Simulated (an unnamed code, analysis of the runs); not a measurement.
# From contact to tunnelling in a linear Ir chain, part 3 of 4

How fast does the current decay across a gap in a linear Ir chain?

unnamed code; DFT LDA, plane waves, PAW; relaxation of a chain's period (the session's first sound run).

So far, conductance of the junction (G₀): step 4 (transmission between the leads, stretch of the bond -0.2 Å …) 4.80.

### 5. Transmission, stretch of the bond 0.3 Å, k-mesh 1×1×5

Level of this step: DFT LDA, plane waves, PAW; transmission of a junction in a chain (unnamed code).

The bond is now opened by 0.3 Å, the other bonds kept.

The cell differs from the one that the last finished run ended in (c 26.722 → 27.222 Å).

File input.yaml:

```yaml
crystal:
  lattice:
    - [7.5, 0.0, 0.0]
    - [0.0, 7.5, 0.0]
    - [0.0, 0.0, 27.2220099782]
  atoms:
    - { symbol: Ir, position: [0.5, 0.5, 0.0], spin: 0.4 }
    - { symbol: Ir, position: [0.5, 0.5, 0.082414959], spin: 0.4 }
    - { symbol: Ir, position: [0.5, 0.5, 0.164829918], spin: 0.4 }
    - { symbol: Ir, position: [0.5, 0.5, 0.247244876], spin: 0.4 }
    - { symbol: Ir, position: [0.5, 0.5, 0.329659835], spin: 0.4 }
    - { symbol: Ir, position: [0.5, 0.5, 0.412074794], spin: 0.4 }
    - { symbol: Ir, position: [0.5, 0.5, 0.505510247], spin: 0.4 }
    - { symbol: Ir, position: [0.5, 0.5, 0.587925206], spin: 0.4 }
    - { symbol: Ir, position: [0.5, 0.5, 0.670340165], spin: 0.4 }
    - { symbol: Ir, position: [0.5, 0.5, 0.752755124], spin: 0.4 }
    - { symbol: Ir, position: [0.5, 0.5, 0.835170082], spin: 0.4 }
    - { symbol: Ir, position: [0.5, 0.5, 0.917585041], spin: 0.4 }
magnetization:
  spin_polarized: true
kpoints:
  mp_grid: { grid: [1, 1, 5] }
scf:
  occupations: { method: fermi_dirac, width: 0.05 }
hamiltonian:
  xc: lda
output:
  transmission:
    e_range: [-2, 2]
    de: 0.035
    kmesh: [1, 1]
    reduced_basis: true
    leads: [[11, 0]]
  dos: { projected: true, e_range: [-4, 3] }
  write_potential: true
  write_density: true
  volumetric_format: npy
```

Started as:

```console
$ dft run input.yaml --threads 4 --pin off --max-ram 8192MiB --backend cpu --events-out ev --progress --plain --runs-dir out
```

Numbers of over 12 decimals in the logs are rounded to 6 here.

The log of the run:

```text
[...]
Crystal: 12 atoms, lattice volume = 1531.238 Å³
Basis set: ecut = 420 eV, 29955 PW (Γ)
Bands: 126, of which v1, the nominal top of the filled ones, is band 102 counted from 1 (101 counted from 0)
Symmetry: 16 space group operations
[...]
k-points: 3 of 5
[...]
Starting moments: Σ|m| = 4.8 μB on 12 of 12 sites
[...]
SCF iter  14: F=-139905.027306 eV  HF=-139905.027306 eV  |F-HF|=3.49e-9  |Δ(HF+E_count)|=  7.28e-10  Δρ=2.48e-7 (↑7.32e-8 ↓2.48e-7)  dr2=3.76e-9  dr2_m=2.41e-10  M=7.427 μB ∫|m|=7.459 μB  ethr=2.77e-12  ⟨swp⟩=11.8  Hψ=2636  notcnv=0
SCF 1 converged in 14 iterations: F = -139905.027306 eV  dr2 = 3.76e-9
[...]
transmission: 68 of 408 steps passed
transmission: 102 of 408 steps passed
[...]
transmission: 408 of 408 steps passed
SCF converged after 14 iterations
Magnetization: 7.4273 μB (105.7137 up, 98.2863 down)
Absolute magnetization: 7.4551 μB (∫|ρ↑−ρ↓|, with the PAW one-centre terms)
[...]
Per-site moments (μB) at R_I (Å): [(0.367661, 0.925444), (0.485164, 0.925444), (0.461165, 0.925444), (0.349614, 0.925444), (0.406418, 0.925444), (0.549313, 0.925444), (0.549313, 0.925444), (0.406418, 0.925444), (0.349614, 0.925444), (0.461165, 0.925444), (0.485164, 0.925444), (0.367661, 0.925444)]
Free energy (F): -139905.027306 eV
[...]
Internal energy: -139904.817814 eV  (E = F + TS)
E sigma→0 (E₀):  -139904.922560 eV
Entropy (-TS):   -0.209492 eV (-17.458 meV/atom)
Fermi energy:    -2.606692 eV
[...]
--- Band table (eV; the first three rows and the last of 6) ---
  k-point 0 ↑: bands = [... 98 lower, -3.0504, -2.9445, -2.9438, -2.9064, -2.8996, -2.8987, -2.7907, -2.7901, ... 20 higher]
  k-point 1 ↑: bands = [... 98 lower, -2.9741, -2.9652, -2.9652, -2.8767, -2.8760, -2.7944, -2.7939, -2.7729, ... 20 higher]
  k-point 2 ↑: bands = [... 98 lower, -2.9819, -2.8518, -2.8512, -2.8031, -2.8024, -2.6646, -2.6646, -2.6210, ... 20 higher]
  k-point 2 ↓: bands = [... 98 lower, -2.5756, -2.4209, -2.4101, -2.4101, -2.3877, -2.3862, -2.3545, -2.3531, ... 20 higher]
--- Transmission ---
  basis      : 497 plane waves across, 34 finite elements along
  points     : 1, standing for a mesh of 1 x 1
[...]
filled         : 5.6 meV under the level at which it is neutral
    channels       : 4.000000e0 up, 6.000000e0 down
[...]
junction   : crystal 0 to crystal 0, -0.42 to 24.55 Å
    transmission   : 3.445495e0 up, 5.578326e0 down
[...]
conductance    : 6.2092e14 S/m² at 300 K (6.2205e14 on every other energy)
[...]
resistance     : 1.4167e-4 Ω µm² beyond half of each lead's own
```

It took 86 s on 4 threads of Arm Neoverse V2, shared host; peak memory 3.5 GiB.

This step gave:

```yaml
energy_at_zero_smearing: -139904.9226 eV
total_moment: 7.427 μB
absolute_moment: 7.455 μB
transmission_at_the_energy_nearest_the_fermi_level_spin_up: 3.445
transmission_at_the_energy_nearest_the_fermi_level_spin_down: 5.578
step_of_the_lead_s_hamiltonian: 43.1 meV
conductance_of_the_lead_as_this_run_defines_it: 5.006 G₀
conductance_of_the_junction: 4.508 G₀
```

Transmission against energy, zero at the Fermi level:

```csv
energy (eV),spin up,spin down
-2.0000,2.81,2.43
-1.7550,3.04,2.64
-1.6150,3.84,2.74
-1.5100,3.62,2.82
-1.2650,3.98,3.23
-0.9850,4.55,3.57
-0.7400,5.30,4.01
-0.6350,5.40,4.22
-0.4950,4.94,4.52
-0.2850,5.02,4.97
-0.2500,4.87,5.06
-0.0050,3.45,5.58
0.0650,3.41,5.60
0.2400,3.34,5.23
0.4850,3.31,3.70
0.7650,2.96,3.57
1.0100,2.66,3.32
1.2550,2.65,2.70
1.5000,2.61,2.66
1.7450,2.52,2.64
```

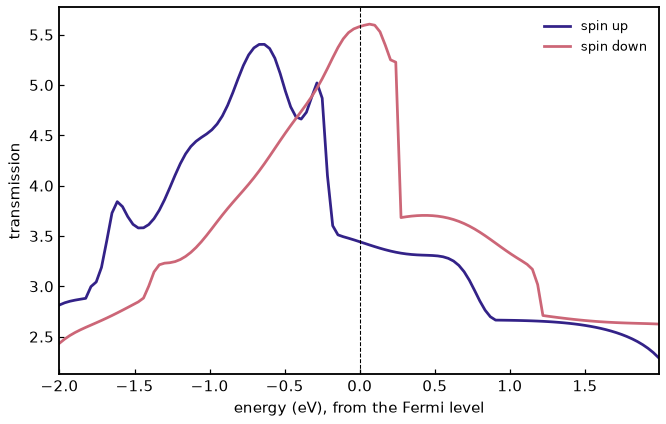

Transmission against energy.

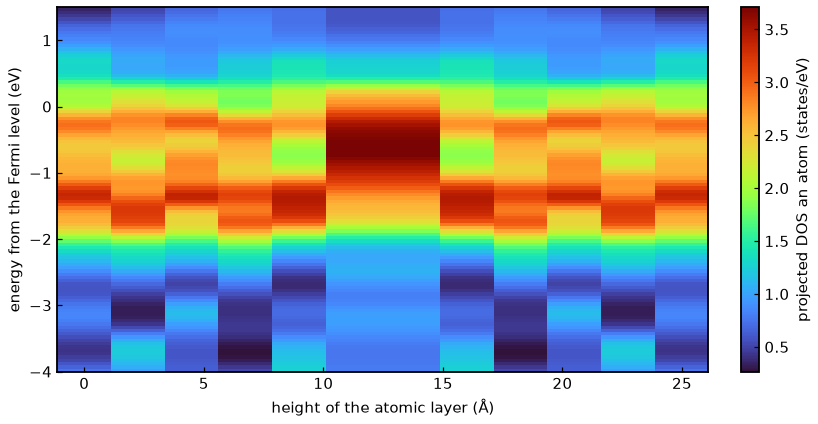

Projected DOS an atom over height of the atomic layer and energy from the Fermi level. Layers: Ir Ir Ir Ir Ir Ir Ir Ir Ir Ir Ir Ir (hydrogen named only where alone); broadened by a Gaussian of 0.15 eV, since few k-points sample the long cell.

Site moment by atom:

```csv
atom,site moment (μB)
Ir1,0.368
Ir2,0.485
Ir3,0.461
Ir4,0.350
Ir5,0.406
Ir6,0.549
Ir7,0.549
Ir8,0.406
Ir9,0.350
Ir10,0.461
Ir11,0.485
Ir12,0.368
```

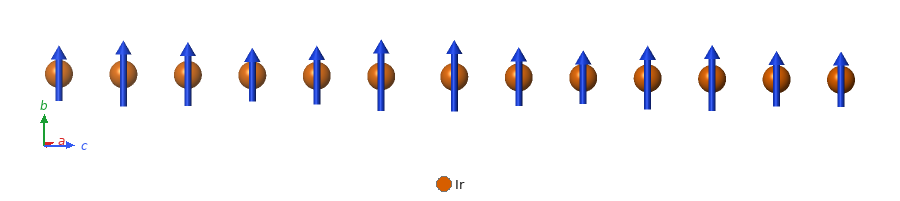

Site moment as arrows, the longest 0.549 μB. Up and down stand for the sign. Arrows give size and sign along the axis of quantisation, drawn up and down the page. Some periodic images of atoms are drawn too.

The conductance is 4.51 G₀, with 4 spin-up and 6 spin-down channels open in the lead. The conductance is 0.94 times that of the last run that gave one. The lead's Hamiltonian steps by 43.1 meV, which the program calls too much for a lead.

### 6. Conductance and thermopower from T(E)

This step: Landauer integrals over the computed T(E), interpolated linearly between its energies (analysis of the runs above).

Conductance and thermopower are moments of T(E) over the thermal window; sliding the window along E stands for a gate that leaves T(E) rigid.

Numbers from this step:

* conductance at 300 K, interpolated from T(E): 4.507 G₀
* thermopower at 300 K: 0.01850 μV/K
* Lorenz number over L0: 0.9953
* spin polarisation of the transmission: -23.69 %

T(E) held rigid; rough near sharp steps of T(E). Table of conductance at 300 K by shift of the leads' level:

```csv
shift of the leads' level (eV),conductance at 300 K (G₀)
-1.6,3.24
-1.4,3.34
-1.2,3.73
-1.0,4.05
-0.8,4.50
-0.6,4.81
-0.4,4.72
-0.2,4.62
0.0,4.51
0.2,4.26
0.4,3.51
0.6,3.47
0.8,3.20
1.0,3.00
1.2,2.78
1.4,2.65
1.6,2.62
```

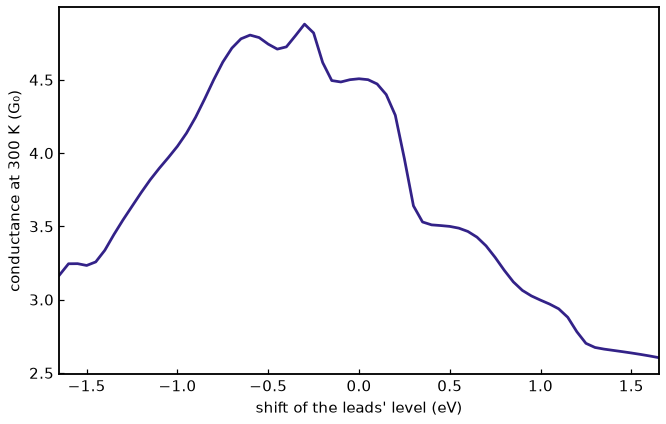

Conductance at 300 K against shift of the leads' level.

T(E) held rigid; rough near sharp steps of T(E). Thermopower at 300 K against shift of the leads' level:

```csv
shift of the leads' level (eV),thermopower at 300 K (μV/K)
-1.50,-0.269
-1.25,-3.76
-1.00,-3.02
-0.75,-3.41
-0.50,1.23
-0.25,4.18
0.00,0.0185
0.25,12.2
0.50,0.377
0.75,3.71
1.00,1.37
1.25,2.77
1.50,0.521
```

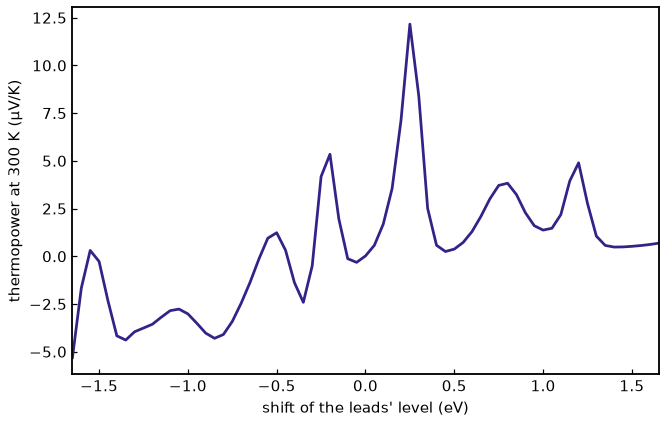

Thermopower at 300 K against shift of the leads' level.

The two levels move by half the bias each and T(E) is held rigid. The current from the zero-bias T(E) by bias:

```csv
bias (V),current from the zero-bias T(E) (μA)
0.000,0
0.100,34.9
0.200,69.7
0.300,104
0.400,139
0.500,173
0.600,206
0.700,239
0.800,271
0.900,303
1.000,335
1.100,367
1.200,399
1.300,431
1.400,462
1.500,493
1.600,524
1.700,553
1.800,582
1.900,610
2.000,637
```

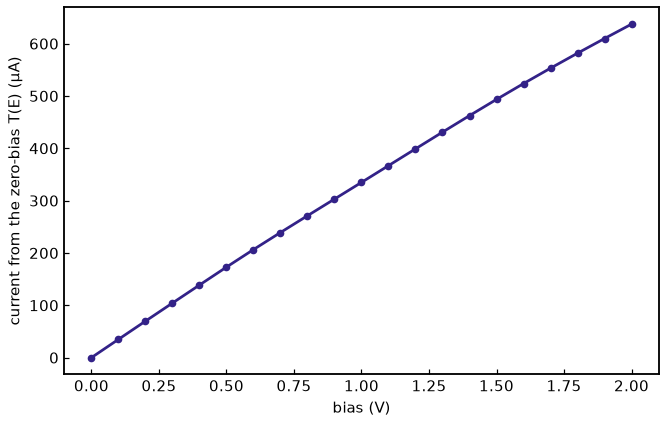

Current from the zero-bias T(E), plotted against bias.

By hand, Mott's formula: S = −(π²k²T/3e) d ln T/dE, and π²k²T/3e = 7.33 μV/K × eV at 300 K. The computed T is 9.00 at -0.075 eV and 9.02 at +0.065 eV (both spins added), so d ln T/dE ≈ 0.0138 per eV and S ≈ -0.101 μV/K, against 0.0185 from the integrals.

The thermopower is 0.0185 μV/K. The Lorenz ratio is 1.00, where the Wiedemann-Franz law gives 1. Moving the level by up to 0.1 eV either way gives -0.32 to 1.7 μV/K.

### 7. Transmission between the leads, stretch of the bond 0.7 Å, k-mesh 1×1×5

This step: DFT LDA, plane waves, PAW; transmission of a junction in a chain (unnamed code).

The bond is now opened by 0.7 Å, the other bonds kept.

The cell differs from the one that the last finished run ended in (c 27.222 → 27.622 Å).

input.yaml, the sections that differ from step 5:

```yaml
crystal:
  lattice:
    - [7.5, 0.0, 0.0]
    - [0.0, 7.5, 0.0]
    - [0.0, 0.0, 27.6220099782]
  atoms:
    - { symbol: Ir, position: [0.5, 0.5, 0.0], spin: 0.4 }
    - { symbol: Ir, position: [0.5, 0.5, 0.081221491], spin: 0.4 }
    - { symbol: Ir, position: [0.5, 0.5, 0.162442982], spin: 0.4 }
    - { symbol: Ir, position: [0.5, 0.5, 0.243664473], spin: 0.4 }
    - { symbol: Ir, position: [0.5, 0.5, 0.324885964], spin: 0.4 }
    - { symbol: Ir, position: [0.5, 0.5, 0.406107454], spin: 0.4 }
    - { symbol: Ir, position: [0.5, 0.5, 0.512671055], spin: 0.4 }
    - { symbol: Ir, position: [0.5, 0.5, 0.593892546], spin: 0.4 }
    - { symbol: Ir, position: [0.5, 0.5, 0.675114036], spin: 0.4 }
    - { symbol: Ir, position: [0.5, 0.5, 0.756335527], spin: 0.4 }
    - { symbol: Ir, position: [0.5, 0.5, 0.837557018], spin: 0.4 }
    - { symbol: Ir, position: [0.5, 0.5, 0.918778509], spin: 0.4 }
# magnetization, kpoints, scf, hamiltonian, output: as in step 5
```

The log of the run:

```text
[...]
Crystal: 12 atoms, lattice volume = 1553.738 Å³
Basis set: ecut = 420 eV, 30381 PW (Γ)
Bands: 126, of which v1, the nominal top of the filled ones, is band 102 counted from 1 (101 counted from 0)
Symmetry: 16 space group operations
[...]
k-points: 3 of 5
[...]
Starting moments: Σ|m| = 4.8 μB on 12 of 12 sites
[...]
filled         : 9.9 meV under the level at which it is neutral
    channels       : 4.000000e0 up, 6.000000e0 down
[...]
junction   : crystal 0 to crystal 0, -0.42 to 24.95 Å
    transmission   : 2.010837e0 up, 3.765754e0 down
[...]
conductance    : 3.9175e14 S/m² at 300 K (3.9257e14 on every other energy)
[...]
resistance     : 1.0736e-3 Ω µm² beyond half of each lead's own
[key lines of the parts left out:]
SCF converged after 12 iterations
Magnetization: 8.3016 μB (106.1508 up, 97.8492 down)
Free energy (F): -139904.117938 eV
Fermi energy:    -2.638837 eV
```

Wall time 91 s (4 threads); peak memory 3.5 GiB; 5.6 min of CPU time.

The conductance is 2.84 G₀, with 4 spin-up and 6 spin-down channels open in the lead. The conductance is 0.63 times that of the last run that gave one. The lead's Hamiltonian steps by 79.5 meV, which the program calls too much for a lead. The largest term of the program's error estimate is 8 %.

### 8. Transmission between the leads, stretch of the bond 1.2 Å, k-mesh 1×1×5

The bond is now opened by 1.2 Å, the other bonds kept.

The cell differs from the one that the last finished run ended in (c 27.622 → 28.122 Å).

input.yaml, the sections that differ from step 7:

```yaml
crystal:
  lattice:
    - [7.5, 0.0, 0.0]
    - [0.0, 7.5, 0.0]
    - [0.0, 0.0, 28.1220099782]
  atoms:
    - { symbol: Ir, position: [0.5, 0.5, 0.0], spin: 0.4 }
    - { symbol: Ir, position: [0.5, 0.5, 0.0797774], spin: 0.4 }
    - { symbol: Ir, position: [0.5, 0.5, 0.159554799], spin: 0.4 }
    - { symbol: Ir, position: [0.5, 0.5, 0.239332199], spin: 0.4 }
    - { symbol: Ir, position: [0.5, 0.5, 0.319109599], spin: 0.4 }
    - { symbol: Ir, position: [0.5, 0.5, 0.398886999], spin: 0.4 }
    - { symbol: Ir, position: [0.5, 0.5, 0.521335602], spin: 0.4 }
    - { symbol: Ir, position: [0.5, 0.5, 0.601113001], spin: 0.4 }
    - { symbol: Ir, position: [0.5, 0.5, 0.680890401], spin: 0.4 }
    - { symbol: Ir, position: [0.5, 0.5, 0.760667801], spin: 0.4 }
    - { symbol: Ir, position: [0.5, 0.5, 0.840445201], spin: 0.4 }
    - { symbol: Ir, position: [0.5, 0.5, 0.9202226], spin: 0.4 }
# magnetization, kpoints, scf, hamiltonian, output: as in step 7
```

The log of the run:

```text
[...]
Crystal: 12 atoms, lattice volume = 1581.863 Å³
Basis set: ecut = 420 eV, 30941 PW (Γ)
Bands: 126, of which v1, the nominal top of the filled ones, is band 102 counted from 1 (101 counted from 0)
Symmetry: 16 space group operations
[...]
k-points: 3 of 5
[...]
Starting moments: Σ|m| = 4.8 μB on 12 of 12 sites
[...]
filled         : 1.9 meV under the level at which it is neutral
    channels       : 4.000000e0 up, 6.000000e0 down
[...]
junction   : crystal 0 to crystal 0, -0.42 to 25.45 Å
    transmission   : 1.067910e0 up, 1.563931e0 down
[...]
conductance    : 1.7755e14 S/m² at 300 K (1.7815e14 on every other energy)
[...]
resistance     : 4.1828e-3 Ω µm² beyond half of each lead's own
[key lines of the parts left out:]
SCF converged after 13 iterations
Magnetization: 8.4794 μB (106.2397 up, 97.7603 down)
Free energy (F): -139903.380820 eV
Fermi energy:    -2.656684 eV
```

Elapsed: 84 s, on 4 threads; peak memory 3.6 GiB.

The transmission by energy, zero at the Fermi level:

```csv
energy (eV),spin up,spin down
-2.0000,0.677,0.422
-1.7550,0.590,0.450
-1.5100,0.678,0.540
-1.2650,0.848,0.651
-0.9850,0.986,0.725
-0.7400,1.32,0.793
-0.4950,1.09,0.900
-0.2500,1.10,1.03
-0.0050,1.07,1.56
0.2400,1.05,1.25
0.4850,1.06,1.26
0.7650,1.06,1.21
1.0100,1.08,1.16
1.2550,1.10,1.12
1.5000,1.10,1.14
1.7450,1.07,1.17
```

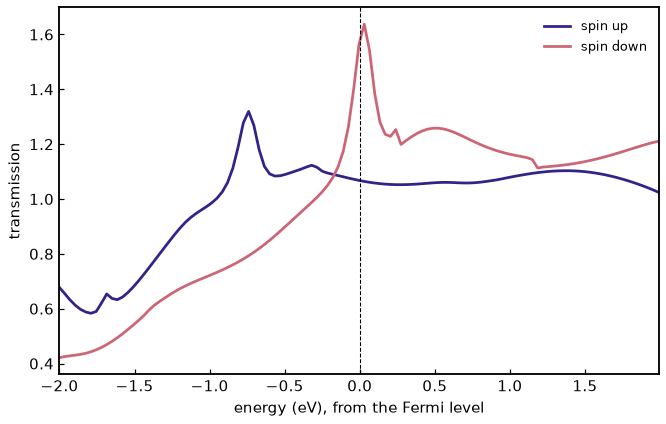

Transmission against energy.

The conductance is 1.29 G₀, with 4 spin-up and 6 spin-down channels open in the lead. The conductance is 0.45 times that of the last run that gave one. The lead's Hamiltonian steps by 91.7 meV, which the program calls too much for a lead. The largest term of the program's error estimate is 10 %.

### 9. The open system, stretch of the bond 1.8 Å, k-mesh 1×1×5

The bond is now opened by 1.8 Å, the other bonds kept.

The cell differs from the one that the last finished run ended in (c 28.122 → 28.722 Å).

File input.yaml:

```yaml
crystal:
  lattice:
    - [7.5, 0.0, 0.0]
    - [0.0, 7.5, 0.0]
    - [0.0, 0.0, 28.7220099782]
  atoms:
    - { symbol: Ir, position: [0.5, 0.5, 0.0], spin: 0.4 }
    - { symbol: Ir, position: [0.5, 0.5, 0.078110858], spin: 0.4 }
    - { symbol: Ir, position: [0.5, 0.5, 0.156221715], spin: 0.4 }
    - { symbol: Ir, position: [0.5, 0.5, 0.234332573], spin: 0.4 }
    - { symbol: Ir, position: [0.5, 0.5, 0.31244343], spin: 0.4 }
    - { symbol: Ir, position: [0.5, 0.5, 0.390554288], spin: 0.4 }
    - { symbol: Ir, position: [0.5, 0.5, 0.531334854], spin: 0.4 }
    - { symbol: Ir, position: [0.5, 0.5, 0.609445712], spin: 0.4 }
    - { symbol: Ir, position: [0.5, 0.5, 0.68755657], spin: 0.4 }
    - { symbol: Ir, position: [0.5, 0.5, 0.765667427], spin: 0.4 }
    - { symbol: Ir, position: [0.5, 0.5, 0.843778285], spin: 0.4 }
    - { symbol: Ir, position: [0.5, 0.5, 0.921889142], spin: 0.4 }
magnetization:
  spin_polarized: true
kpoints:
  mp_grid: { grid: [1, 1, 5] }
scf:
  occupations: { method: fermi_dirac, width: 0.05 }
hamiltonian:
  xc: lda
output:
  transmission:
    e_range: [-2, 2]
    de: 0.035
    kmesh: [1, 1]
    reduced_basis: true
    leads: [[11, 0]]
  dos: { projected: true, e_range: [-4, 3] }
  write_potential: true
  write_density: true
  volumetric_format: npy
  elf: true
```

The log of the run:

```text
[...]
Crystal: 12 atoms, lattice volume = 1615.613 Å³
Basis set: ecut = 420 eV, 31575 PW (Γ)
Bands: 126, of which v1, the nominal top of the filled ones, is band 102 counted from 1 (101 counted from 0)
Symmetry: 16 space group operations
[...]
k-points: 3 of 5
[...]
Starting moments: Σ|m| = 4.8 μB on 12 of 12 sites
[...]
filled         : 0.8 meV over the level at which it is neutral
    channels       : 4.000000e0 up, 6.000000e0 down
[...]
junction   : crystal 0 to crystal 0, -0.42 to 26.05 Å
    transmission   : 4.984562e-1 up, 5.523860e-1 down
[...]
conductance    : 7.1736e13 S/m² at 300 K (7.2052e13 on every other energy)
[...]
resistance     : 1.2453e-2 Ω µm² beyond half of each lead's own
[key lines of the parts left out:]
SCF converged after 12 iterations
Magnetization: 8.2540 μB (106.1270 up, 97.8730 down)
Free energy (F): -139902.965316 eV
Fermi energy:    -2.676004 eV
```

The job ended after 92 s (4 threads; peak memory 3.6 GiB).

Table of transmission by energy, zero at the Fermi level:

```csv
energy (eV),spin up,spin down
-2.000,0.208,0.104
-1.790,0.167,0.116
-1.615,0.184,0.137
-1.405,0.244,0.182
-1.195,0.312,0.226
-0.985,0.349,0.253
-0.810,0.391,0.277
-0.600,0.423,0.325
-0.390,0.474,0.390
-0.215,0.495,0.441
-0.005,0.498,0.552
0.205,0.504,0.534
0.415,0.518,0.564
0.590,0.530,0.569
0.800,0.543,0.565
1.010,0.570,0.574
1.185,0.597,0.558
1.395,0.629,0.610
1.605,0.659,0.662
1.815,0.689,0.720
```

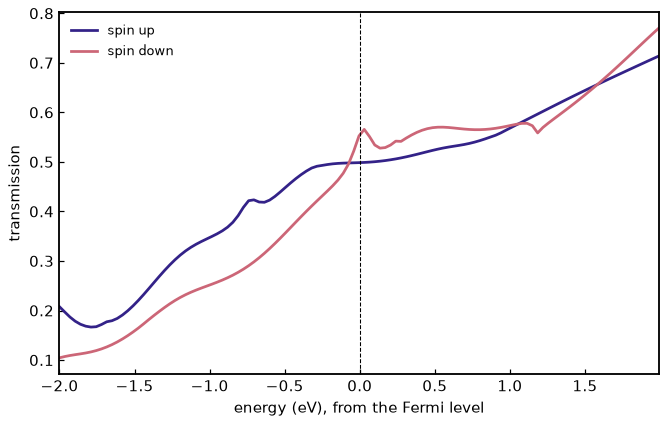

Transmission against energy.

The conductance is 0.521 G₀, with 4 spin-up and 6 spin-down channels open in the lead. The conductance is 0.40 times that of the last run that gave one. The lead's Hamiltonian steps by 92.8 meV, which the program calls too much for a lead.

(Continued in part 4 of 4.)

[Logs are printed without paths, hosts, clocks, repeated set-up lines and the standing remarks that a program may print on its own settings, such as how far it seeks lower states.]

[Hosts, paths, dates, database ids (printed as entryN), source tags and the programs' standing remarks are cut or masked in the printed files.]
